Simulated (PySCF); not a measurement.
GeH2O2: frequency calculation

- system: GeH2O2, multiplicity 3
- method: UKS-based PBE0, Ge def2-TZVP, O def2-TZVP, H def2-TZVP; non-relativistic Hamiltonian; density fitting (PySCF 2.14.0)

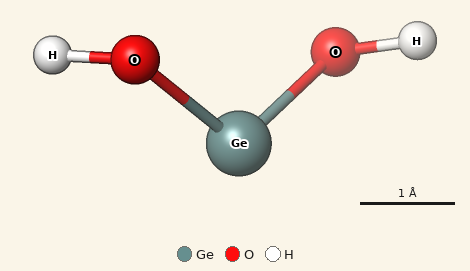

Figure 1. The structure as given in the input (ball-and-stick view, seen at a tilt). Sticks mark near contacts. Bond lengths as drawn: Ge–O 1.80 Å and H–O 0.96 Å.

### Input file
```python
from pyscf import gto, scf, dft
mol = gto.M(atom='''
Ge     0.000000     0.000000    -0.295041
O      1.532501     0.100764     0.639476
O     -1.532501    -0.100764     0.639476
H      1.921302    -0.775906     0.725238
H     -1.921302     0.775906     0.725238''',
    basis={'Ge': 'def2-TZVP', 'O': 'def2-TZVP', 'H': 'def2-TZVP'},
    charge=0, spin=2)
mf = dft.UKS(mol, xc='PBE0')
mf.grids.atom_grid = (75, 302)
aux = {'Ge': 'def2-universal-JKFIT', 'O': 'def2-universal-JKFIT', 'H': 'def2-universal-JKFIT'}
mf = mf.density_fit(auxbasis=aux)
mf.conv_tol = 1e-09
mf.diis_space = 10
mf.max_cycle = 60
mf.verbose = 4
mf.kernel()
```

The script is an equivalent of the set-up of the self-consistent field. The run itself was carried out by a driver, which started from the orbitals of the step before it where there was one and computed the further properties.

Hardware: 4 threads of Arm Neoverse V2, 24 GiB of memory available, shared host.

Run as:
```bash
OMP_NUM_THREADS=4 python axn.py task.json out
```

### Log
```
init E= -2228.2472142601
  alpha nocc = 26  HOMO = -0.176594202182606  LUMO = 0.0256824801316729
  beta  nocc = 24  HOMO = -0.341662085870207  LUMO = -0.15864091442878
  HOMO = -0.176594202183  LUMO = -0.158640914429  gap/eV = 0.48853
cycle= 1 E= -2228.24721426007  delta_E= 3.09e-11  |g|= 1.03e-05  |ddm|= 8.1e-06
  alpha nocc = 26  HOMO = -0.176594017446568  LUMO = 0.0256827701809012
  beta  nocc = 24  HOMO = -0.341660918592524  LUMO = -0.158640473213268
  HOMO = -0.176594017447  LUMO = -0.158640473213  gap/eV = 0.48854
cycle= 2 E= -2228.24721425995  delta_E= 1.22e-10  |g|= 2.08e-05  |ddm|= 1.6e-05
  alpha nocc = 26  HOMO = -0.176594061148705  LUMO = 0.02568262269258
  beta  nocc = 24  HOMO = -0.341661527335426  LUMO = -0.158640688854554
  HOMO = -0.176594061149  LUMO = -0.158640688855  gap/eV = 0.48854
cycle= 3 E= -2228.24721426012  delta_E= -1.66e-10  |g|= 1.3e-06  |ddm|= 1.1e-05
  alpha nocc = 26  HOMO = -0.176594093223898  LUMO = 0.0256825849827174
  beta  nocc = 24  HOMO = -0.341661623285872  LUMO = -0.158640747770697
  HOMO = -0.176594093224  LUMO = -0.158640747771  gap/eV = 0.48854
cycle= 4 E= -2228.24721426011  delta_E= 9.55e-12  |g|= 1.64e-07  |ddm|= 5.69e-07
  alpha nocc = 26  HOMO = -0.176594086544412  LUMO = 0.0256825884447873
  beta  nocc = 24  HOMO = -0.341661569023034  LUMO = -0.158640733851044
  HOMO = -0.176594086544  LUMO = -0.158640733851  gap/eV = 0.48854
Extra cycle  E= -2228.24721426012  delta_E= -1.46e-11  |g|= 2.31e-07  |ddm|= 3.44e-07
converged SCF energy = -2228.24721426012  <S^2> = 2.0050589  2S+1 = 3.0033707
```

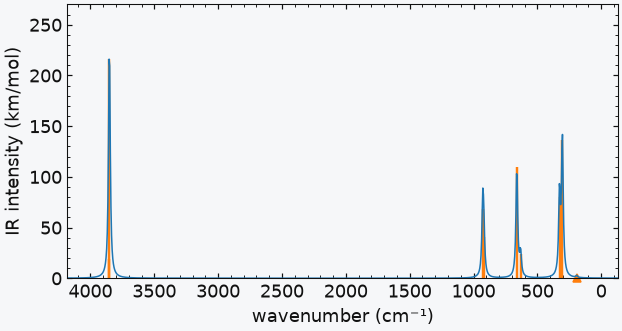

Figure 2. Harmonic infrared spectrum, unscaled: sticks (degenerate modes added up, dark ones marked on the axis) with a Lorentzian envelope of 16 cm⁻¹ full width, scaled to the tallest stick. 9 modes from 192 to 3855 cm⁻¹, none imaginary. The strongest line is at 3851 cm⁻¹ (216 km/mol). All modes, in cm⁻¹ (km/mol): 192 (1.9), 305 (136), 327 (80), 632 (23), 661 (110), 920 (41), 928 (68), 3851 (216), 3855 (19.1).

### Summary

| quantity | value |
| --- | --- |
| outcome | converged |
| total energy | −2228.247214 hartree |
| ⟨S²⟩ | 2.005 |
| zero-point energy | 0.026587 hartree |
| dipole moment | 0.49 D |
| wavenumbers, lowest and highest | 192 and 3855 cm⁻¹ |
| wall time | 54 s (CPU time 2.9 min) |
| peak memory | 1.6 GiB |
